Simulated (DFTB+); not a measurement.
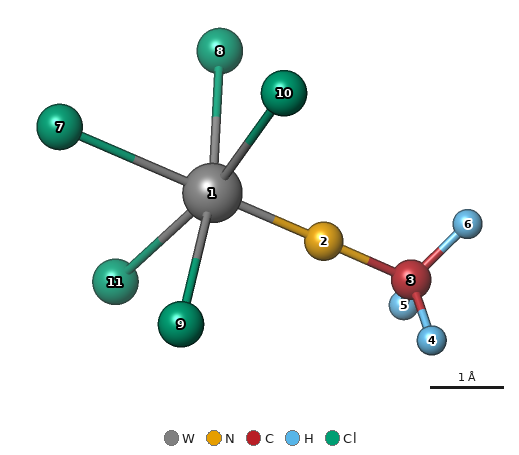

**Figure 1.** The starting structure (ball-and-stick view, seen at a tilt; atoms are numbered from 1 in the order of the input). Sticks mark near contacts.

**Geometry relaxation, with input and output: CH$_{3}$Cl$_{5}$NW (charge −2)**

CH$_{3}$Cl$_{5}$NW, charge −2, multiplicity 2, computed with GFN2-xTB, R-SCC, dispersion built in (DFTB+ 25.1).

The geometry comes from this level: GFN2-xTB.

### Output
```
|  DFTB+ development version (commit: a23bfb2)

Reading input file 'dftb_in.hsd'
Parser version: 14

--------------------------------------------------------------------------------

Processed input in HSD format written to 'dftb_pin.hsd'

Starting initialization...
--------------------------------------------------------------------------------
WARNING!
-> Dipole printed for a charged system : origin dependent quantity
OpenMP threads:              1
Chosen random seed:          116214024
Current stacksize:           unlimited
Mode:                        Geometry optimisation relaxation
Self consistent charges:     Yes
SCC-tolerance:                 0.100000E-07
Max. scc iterations:                    100
Shell resolved Hubbard:      Yes
Spin polarisation:           Yes
Nr. of up electrons:            28.000000
Nr. of down electrons:          27.000000
Periodic boundaries:         No
Electronic solver:           Relatively robust
Mixer:                       Broyden mixer
Mixing parameter:                  0.200000
Nr. of chrg. vec. in memory:            100
Max. SCC-cycles:                        100
Max. nr. of geometry steps:             200
tblite library version:      0.3.0
-> parametrization:          GFN2-xTB
-> repulsion:                Yes
-> dispersion:               Yes
-> halogen bonding:          No
-> electrostatics:           Yes
   -> isotropic:             Yes
   -> anisotropic:           Yes
   -> third-order:           Yes
Electronic temperature:              0.950045E-03 H      0.258520E-01 eV
Initial charges:             Set automatically (system chrg:  -0.200E+01)
Included shells:             W:  d, s, p
                             N:  s, p
                             C:  s, p
                             H:  s
                            Cl:  s, p, d
Spin coupling constants:     W   1(d)-1(d):   0.000000E+00
                             W   1(d)-2(s):   0.000000E+00
                             W   1(d)-3(p):   0.000000E+00
                             W   2(s)-1(d):   0.000000E+00
                             W   2(s)-2(s):   0.000000E+00
                             W   2(s)-3(p):   0.000000E+00
                             W   3(p)-1(d):   0.000000E+00
                             W   3(p)-2(s):   0.000000E+00
                             W   3(p)-3(p):   0.000000E+00
                             N   1(s)-1(s):   0.000000E+00
                             N   1(s)-2(p):   0.000000E+00
                             N   2(p)-1(s):   0.000000E+00
                             N   2(p)-2(p):   0.000000E+00
                             C   1(s)-1(s):   0.000000E+00
                             C   1(s)-2(p):   0.000000E+00
                             C   2(p)-1(s):   0.000000E+00
                             C   2(p)-2(p):   0.000000E+00
                             H   1(s)-1(s):   0.000000E+00
                             Cl  1(s)-1(s):   0.000000E+00
                             Cl  1(s)-2(p):   0.000000E+00
                             Cl  1(s)-3(d):   0.000000E+00
                             Cl  2(p)-1(s):   0.000000E+00
                             Cl  2(p)-2(p):   0.000000E+00
                             Cl  2(p)-3(d):   0.000000E+00
                             Cl  3(d)-1(s):   0.000000E+00
                             Cl  3(d)-2(p):   0.000000E+00
                             Cl  3(d)-3(d):   0.000000E+00
Extra options:
                             Mulliken analysis
                             Force calculation
Force type                   original

--------------------------------------------------------------------------------

***  Geometry step: 0

 iSCC Total electronic   Diff electronic      SCC error
    1   -0.30854035E+02    0.00000000E+00    0.17626106E+01
    2    0.31017007E+01   -0.30854035E+02    0.49392744E+01
    3   -0.31561111E+02    0.33955735E+02    0.34602513E+01
    4   -0.32539502E+02   -0.34662812E+02    0.51828146E+01
    5   -0.32570735E+02   -0.97839112E+00    0.10619053E+01
    6   -0.32594829E+02   -0.31232147E-01    0.32049975E+00
    7   -0.32551309E+02   -0.24094418E-01    0.67347781E+00
    8   -0.32594400E+02    0.43519498E-01    0.19610018E+00
    9   -0.32594539E+02   -0.43090986E-01    0.55348511E-01
   10   -0.32594508E+02   -0.13870498E-03    0.10196105E+00
   11   -0.32596671E+02    0.31235011E-04    0.30806127E-01
   12   -0.32597573E+02   -0.21631311E-02    0.25426228E-01
   13   -0.32598981E+02   -0.90197329E-03    0.21184573E-01
   14   -0.32599652E+02   -0.14075690E-02    0.21859572E-01
   15   -0.32599400E+02   -0.67170250E-03    0.49903999E-02
   16   -0.32599354E+02    0.25224759E-03    0.45084986E-02
   17   -0.32599261E+02    0.45568294E-04    0.74647118E-02
   18   -0.32598948E+02    0.93715830E-04    0.16484190E-02
   19   -0.32598917E+02    0.31260669E-03    0.58522915E-03
   20   -0.32598911E+02    0.31155224E-04    0.78339503E-03
   21   -0.32598911E+02    0.55803075E-05    0.29503553E-03
   22   -0.32598912E+02   -0.46878164E-07    0.24045421E-03
   23   -0.32598912E+02   -0.23561772E-06    0.75839094E-04
   24   -0.32598911E+02    0.93634569E-07    0.87991577E-05
   25   -0.32598911E+02    0.91734960E-06    0.89899745E-05
   26   -0.32598911E+02    0.15342927E-07    0.11028665E-04
   27   -0.32598911E+02    0.23404510E-07    0.43364198E-05
   28   -0.32598911E+02   -0.15666459E-06    0.53493063E-06
   29   -0.32598911E+02   -0.66388893E-07    0.35857952E-05
   30   -0.32598911E+02   -0.48873517E-07    0.16846121E-05
   31   -0.32598911E+02    0.32615574E-07    0.26266487E-07
   32   -0.32598911E+02    0.26522336E-07    0.18058421E-06
   33   -0.32598911E+02    0.41115840E-08    0.80435281E-07
   34   -0.32598911E+02   -0.14618138E-08    0.36326546E-08

Total Energy:                      -32.5179765429 H         -884.8592 eV
Extrapolated to 0K:                -32.5179765429 H         -884.8592 eV
Total Mermin free energy:          -32.5179765429 H         -884.8592 eV
Force related energy:              -32.5179765429 H         -884.8592 eV

total energy  -3.2517977E+01 H       energy change -3.2517977E+01 H
gradient norm  2.2224646E-02 H/a0    max. gradient  1.8722509E-02 H/a0
step length    0.0000000E+00 a0      max. step      0.0000000E+00 a0

--------------------------------------------------------------------------------

***  Geometry step: 1

 iSCC Total electronic   Diff electronic      SCC error
    1   -0.32596830E+02    0.00000000E+00    0.74509056E-02
    2   -0.32596840E+02    0.20811101E-02    0.12392692E-01
    3   -0.32596849E+02   -0.97766865E-05    0.99412007E-02
    4   -0.32596881E+02   -0.96951427E-05    0.11405703E-01
    5   -0.32596884E+02   -0.31598318E-04    0.75771897E-02
    6   -0.32596903E+02   -0.35415755E-05    0.14314882E-02
    7   -0.32596904E+02   -0.18509480E-04    0.11185344E-02
    8   -0.32596916E+02   -0.12991207E-05    0.39809257E-03
    9   -0.32596921E+02   -0.11397941E-04    0.65944922E-03
   10   -0.32596923E+02   -0.50007636E-05    0.68471849E-03
   11   -0.32596934E+02   -0.26911604E-05    0.21063655E-03
   12   -0.32596935E+02   -0.11143352E-04    0.14917693E-03
   13   -0.32596936E+02   -0.93157599E-06    0.56917761E-04
   14   -0.32596936E+02   -0.59524273E-06    0.38361839E-04
   15   -0.32596937E+02   -0.17216953E-06    0.29164160E-04
   16   -0.32596938E+02   -0.53948636E-06    0.19558097E-04
   17   -0.32596938E+02   -0.16166220E-05    0.14702134E-04
   18   -0.32596939E+02   -0.14943647E-06    0.52886420E-05
   19   -0.32596938E+02   -0.16360075E-06    0.65500951E-06
   20   -0.32596938E+02    0.14935511E-06    0.37919033E-06
   21   -0.32596938E+02    0.35761246E-07    0.16502430E-06
   22   -0.32596938E+02    0.69554993E-07    0.29065959E-07
   23   -0.32596938E+02    0.67978974E-08    0.22252395E-07
   24   -0.32596938E+02    0.37792347E-09    0.84073158E-08

Total Energy:                      -32.5183881549 H         -884.8704 eV
Extrapolated to 0K:                -32.5183881549 H         -884.8704 eV
Total Mermin free energy:          -32.5183881549 H         -884.8704 eV
Force related energy:              -32.5183881549 H         -884.8704 eV

total energy  -3.2518388E+01 H       energy change -4.1161195E-04 H
gradient norm  1.6364047E-02 H/a0    max. gradient  1.0186244E-02 H/a0
step length    2.2224646E-02 a0      max. step      1.8722509E-02 a0

--------------------------------------------------------------------------------

***  Geometry step: 2

 iSCC Total electronic   Diff electronic      SCC error
    1   -0.32591901E+02    0.00000000E+00    0.21360394E-01
    2   -0.32592050E+02    0.50372028E-02    0.10984759E+00
    3   -0.32592314E+02   -0.14932443E-03    0.44997442E-01
    4   -0.32592501E+02   -0.26370930E-03    0.31259811E-01
    5   -0.32592531E+02   -0.18639163E-03    0.20902995E-01
    6   -0.32592638E+02   -0.30145759E-04    0.39974938E-02
    7   -0.32592641E+02   -0.10728675E-03    0.30665396E-02
    8   -0.32592655E+02   -0.26140953E-05    0.16553269E-02
    9   -0.32592670E+02   -0.14743715E-04    0.14650787E-02
   10   -0.32592676E+02   -0.14875826E-04    0.16978282E-02
   11   -0.32592701E+02   -0.61972726E-05    0.11530053E-02
   12   -0.32592708E+02   -0.24614535E-04    0.81353853E-03
   13   -0.32592719E+02   -0.68627100E-05    0.19918906E-03
   14   -0.32592720E+02   -0.10695712E-04    0.14544847E-03
   15   -0.32592721E+02   -0.12106349E-05    0.10481021E-03
   16   -0.32592722E+02   -0.12759939E-05    0.92650929E-04
   17   -0.32592728E+02   -0.73093252E-06    0.43013523E-04
   18   -0.32592728E+02   -0.57061815E-05    0.16999767E-04
   19   -0.32592728E+02   -0.26280472E-06    0.86837503E-05
   20   -0.32592727E+02    0.22042890E-06    0.10539613E-05
   21   -0.32592727E+02    0.40591190E-06    0.53301567E-06
   22   -0.32592727E+02    0.19757348E-06    0.20823288E-06
   23   -0.32592727E+02    0.12538720E-07    0.64460923E-07
   24   -0.32592727E+02    0.66908044E-08    0.29522064E-07
   25   -0.32592727E+02    0.57667648E-09    0.17391102E-07
   26   -0.32592727E+02   -0.41850967E-10    0.85188533E-08

Total Energy:                      -32.5190089928 H         -884.8873 eV
Extrapolated to 0K:                -32.5190089928 H         -884.8873 eV
Total Mermin free energy:          -32.5190089928 H         -884.8873 eV
Force related energy:              -32.5190089928 H         -884.8873 eV

total energy  -3.2519009E+01 H       energy change -6.2083794E-04 H
gradient norm  9.2557180E-03 H/a0    max. gradient  5.0786166E-03 H/a0
step length    6.7026661E-02 a0      max. step      4.6760193E-02 a0

--------------------------------------------------------------------------------

***  Geometry step: 3

 iSCC Total electronic   Diff electronic      SCC error
    1   -0.32592515E+02    0.00000000E+00    0.12596579E-01
    2   -0.32592618E+02    0.21170682E-03    0.40978244E-01
    3   -0.32592588E+02   -0.10253288E-03    0.69489234E-02
    4   -0.32592593E+02    0.29402590E-04    0.44426920E-02
    5   -0.32592637E+02   -0.44365395E-05    0.22780535E-02
    6   -0.32592637E+02   -0.44393125E-04    0.94821256E-03
    7   -0.32592636E+02   -0.54315983E-07    0.68088743E-03
    8   -0.32592635E+02    0.88738420E-06    0.35268804E-03
    9   -0.32592635E+02    0.16583334E-05    0.26242592E-03
   10   -0.32592636E+02   -0.81527425E-07    0.28687287E-03
   11   -0.32592642E+02   -0.77285289E-06    0.10729393E-03
   12   -0.32592642E+02   -0.60503290E-05    0.51500351E-04
   13   -0.32592643E+02   -0.58658321E-06    0.24743323E-04
   14   -0.32592643E+02   -0.39083188E-06    0.16699008E-04
   15   -0.32592643E+02   -0.19664626E-06    0.13172902E-04
   16   -0.32592644E+02   -0.21346232E-06    0.16803389E-04
   17   -0.32592644E+02   -0.53336992E-06    0.72828370E-05
   18   -0.32592644E+02   -0.46141905E-06    0.26785457E-05
   19   -0.32592644E+02   -0.11451112E-06    0.64874218E-06
   20   -0.32592644E+02    0.57306679E-07    0.28468189E-06
   21   -0.32592644E+02    0.29732206E-07    0.11047810E-06
   22   -0.32592644E+02    0.40989505E-07    0.12186051E-07
   23   -0.32592644E+02    0.38625672E-08    0.11659229E-07
   24   -0.32592644E+02    0.17462298E-09    0.84681616E-08

Total Energy:                      -32.5190980345 H         -884.8897 eV
Extrapolated to 0K:                -32.5190980345 H         -884.8897 eV
Total Mermin free energy:          -32.5190980345 H         -884.8897 eV
Force related energy:              -32.5190980345 H         -884.8897 eV

total energy  -3.2519098E+01 H       energy change -8.9041685E-05 H
gradient norm  7.6461492E-03 H/a0    max. gradient  4.4539349E-03 H/a0
step length    1.7865271E-02 a0      max. step      9.6691423E-03 a0

--------------------------------------------------------------------------------

***  Geometry step: 4

 iSCC Total electronic   Diff electronic      SCC error
    1   -0.32593495E+02    0.00000000E+00    0.25401366E-01
    2   -0.32593666E+02   -0.85144214E-03    0.64251185E-01
    3   -0.32593618E+02   -0.17064889E-03    0.74319159E-02
    4   -0.32593630E+02    0.48474022E-04    0.56387111E-02
    5   -0.32593725E+02   -0.12214442E-04    0.18657692E-02
    6   -0.32593722E+02   -0.95139587E-04    0.11959331E-02
    7   -0.32593719E+02    0.30158581E-05    0.85417271E-03
    8   -0.32593711E+02    0.27035589E-05    0.32972462E-03
    9   -0.32593710E+02    0.86198410E-05    0.23831258E-03
   10   -0.32593711E+02    0.44394180E-06    0.18122366E-03
   11   -0.32593714E+02   -0.38135730E-06    0.13881470E-03
   12   -0.32593714E+02   -0.35582471E-05    0.49504879E-04
   13   -0.32593714E+02   -0.25867115E-06    0.38766777E-04
   14   -0.32593714E+02    0.17145104E-06    0.32933877E-04
   15   -0.32593714E+02    0.42658201E-07    0.16463216E-04
   16   -0.32593714E+02   -0.18464340E-06    0.92188685E-05
   17   -0.32593715E+02   -0.17017348E-06    0.16049515E-05
   18   -0.32593715E+02   -0.26507798E-06    0.90884993E-06
   19   -0.32593715E+02   -0.13592953E-06    0.65501565E-06
   20   -0.32593715E+02   -0.16170169E-07    0.39797440E-06
   21   -0.32593715E+02   -0.66655303E-08    0.13999030E-06
   22   -0.32593715E+02    0.26730334E-07    0.24002854E-07
   23   -0.32593715E+02    0.84396987E-08    0.22582266E-07
   24   -0.32593715E+02    0.18502533E-09    0.14127833E-07
   25   -0.32593715E+02   -0.41701753E-10    0.17198800E-08

Total Energy:                      -32.5192098619 H         -884.8927 eV
Extrapolated to 0K:                -32.5192098619 H         -884.8927 eV
Total Mermin free energy:          -32.5192098619 H         -884.8927 eV
Force related energy:              -32.5192098619 H         -884.8927 eV

total energy  -3.2519210E+01 H       energy change -1.1182739E-04 H
gradient norm  5.3525917E-03 H/a0    max. gradient  1.7683345E-03 H/a0
step length    3.0195447E-02 a0      max. step      1.6548092E-02 a0

Geometry converged

--------------------------------------------------------------------------------
--------------------------------------------------------------------------------
Pre-SCC initialisation                 +       0.01 (  3.3%)       0.01 (  2.4%)
SCC                                    +       0.37 ( 90.3%)       0.54 ( 93.0%)
Post-SCC processing                    +       0.02 (  6.0%)       0.02 (  4.2%)
--------------------------------------------------------------------------------
Missing                                +       0.00 (  0.3%)       0.00 (  0.3%)
Total                                  =       0.41 (100.0%)       0.57 (100.0%)
--------------------------------------------------------------------------------
```

### Trajectory as extended XYZ (Å, eV, eV/Å), 5 frames, from step=0 to step=4
```
11
Properties=species:S:1:pos:R:3 step=0 energy=-884.85922
W    -0.0002    0.0036   -1.1174
N    -0.0020    0.0086    0.6467
C    -0.0023   -0.0002    2.0379
H    -1.0253    0.1447    2.4085
H     0.3811   -0.9634    2.3996
H     0.6379    0.8087    2.4138
Cl    0.0085   -0.0137   -3.5337
Cl    2.4839    0.0151   -1.3066
Cl   -2.4823   -0.0069   -1.3120
Cl   -0.0111    2.4842   -1.3345
Cl    0.0117   -2.4807   -1.3022
11
Properties=species:S:1:pos:R:3 step=1 energy=-884.87042
W     0.0000    0.0035   -1.1273
N    -0.0020    0.0086    0.6446
C    -0.0022   -0.0003    2.0369
H    -1.0263    0.1448    2.4102
H     0.3814   -0.9643    2.4014
H     0.6385    0.8094    2.4155
Cl    0.0084   -0.0137   -3.5295
Cl    2.4831    0.0151   -1.3057
Cl   -2.4815   -0.0069   -1.3112
Cl   -0.0111    2.4834   -1.3336
Cl    0.0117   -2.4799   -1.3013
11
Properties=species:S:1:pos:R:3 step=2 energy=-884.88731
W     0.0005    0.0034   -1.1520
N    -0.0021    0.0088    0.6291
C    -0.0020   -0.0004    2.0332
H    -1.0287    0.1452    2.4160
H     0.3822   -0.9664    2.4073
H     0.6398    0.8111    2.4213
Cl    0.0080   -0.0135   -3.5149
Cl    2.4807    0.0151   -1.3029
Cl   -2.4792   -0.0069   -1.3085
Cl   -0.0110    2.4810   -1.3304
Cl    0.0117   -2.4774   -1.2982
11
Properties=species:S:1:pos:R:3 step=3 energy=-884.88974
W     0.0007    0.0033   -1.1558
N    -0.0021    0.0088    0.6240
C    -0.0021   -0.0004    2.0295
H    -1.0280    0.1451    2.4172
H     0.3820   -0.9659    2.4086
H     0.6393    0.8106    2.4225
Cl    0.0078   -0.0135   -3.5100
Cl    2.4802    0.0151   -1.3020
Cl   -2.4786   -0.0069   -1.3076
Cl   -0.0110    2.4805   -1.3293
Cl    0.0117   -2.4769   -1.2971
11
Properties=species:S:1:pos:R:3 step=4 energy=-884.89278
W     0.0008    0.0033   -1.1586
N    -0.0020    0.0087    0.6168
C    -0.0022   -0.0003    2.0207
H    -1.0251    0.1447    2.4180
H     0.3809   -0.9633    2.4096
H     0.6375    0.8084    2.4234
Cl    0.0075   -0.0134   -3.5013
Cl    2.4796    0.0151   -1.3002
Cl   -2.4780   -0.0068   -1.3059
Cl   -0.0109    2.4798   -1.3272
Cl    0.0118   -2.4762   -1.2951
```

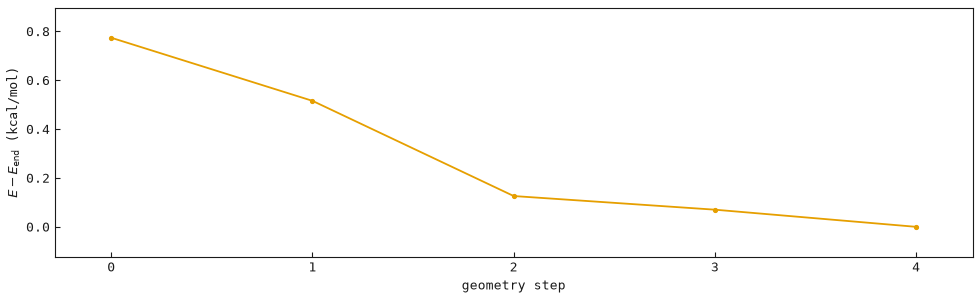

**Figure 2.** Progress of the relaxation, step by step (steps are counted from 0).

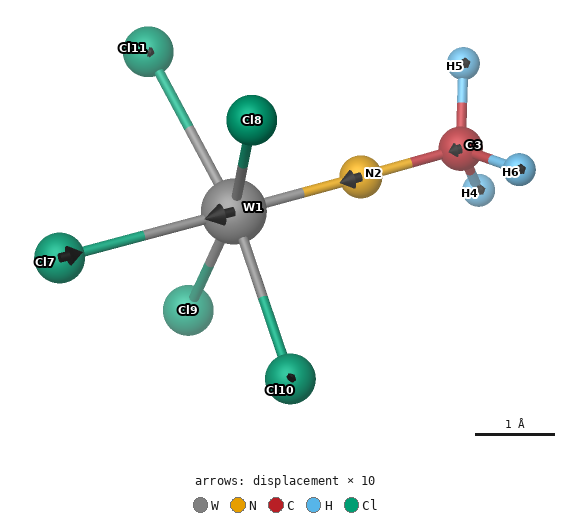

**Figure 3.** The starting structure with the displacements as black arrows, magnified 10 times (ball-and-stick view, seen at a tilt). The two geometries are laid on each other by the best rigid fit. The largest move after the best rigid fit is that of W1, 0.041 Å. Largest moves by element: W 0.041 Å, Cl 0.032 Å, N 0.030 Å, C 0.017 Å, H 0.010 Å. Among the contacts that change: W1–Cl7 2.416 → 2.343 Å, N2–C3 1.391 → 1.404 Å, W1–N2 1.764 → 1.775 Å, C3–H4 1.098 → 1.107 Å. Among the angles that change: Cl8–W1–Cl9 171.2° → 173.3°. The energy falls by 0.77 kcal/mol in 4 geometry steps. (Atoms are counted from 1 in the order of the input.)

The run was set up as follows.

### The input (dftb_in.hsd)
```
Geometry = GenFormat {
  11 C
  W N C H Cl
     1  1     -0.000190      0.003590     -1.117360
     2  2     -0.001970      0.008580      0.646670
     3  3     -0.002310     -0.000190      2.037850
     4  4     -1.025310      0.144680      2.408470
     5  4      0.381070     -0.963410      2.399600
     6  4      0.637940      0.808680      2.413780
     7  5      0.008510     -0.013690     -3.533750
     8  5      2.483890      0.015080     -1.306570
     9  5     -2.482260     -0.006870     -1.312000
    10  5     -0.011080      2.484220     -1.334480
    11  5      0.011680     -2.480660     -1.302220
}

Driver = GeometryOptimisation {
  Optimiser = Rational {}
  MaxSteps = 200
  Convergence {
    GradElem = 0.003
  }
  AppendGeometries = Yes
}

Hamiltonian = xTB {
  Method = "GFN2-xTB"
  Charge = -2
  SCCTolerance = 1e-08
  Filling = Fermi {
    Temperature [Kelvin] = 300
  }
  SpinPolarisation = Colinear {
    UnpairedElectrons = 1
  }
  SpinConstants {
    ShellResolvedSpin = No
    W = 0.0
    N = 0.0
    C = 0.0
    H = 0.0
    Cl = 0.0
  }
}

Analysis {
  PrintForces = Yes
}

Options {
  WriteResultsTag = Yes
}

InputVersion = 25.1
```

Launch command:
```bash
dftb+ > output.log
```

### Results in brief

| quantity | value |
| --- | --- |
| outcome | converged |
| Mermin free energy | −32.519210 hartree |
| basis functions | 65 |
| largest force | 0.127 eV/Å |
| hardware | 1 thread of Intel Xeon (Sapphire Rapids), 32 GiB of memory available, shared host |
| wall time | 0.63 s |
| peak memory | 0.073 GiB |

Settings noted for this run: gtol. These settings are looser than, or depart from, a standard set-up, so the numbers are not reference values for this system. Further notes kept with the run: no spin polarisation.
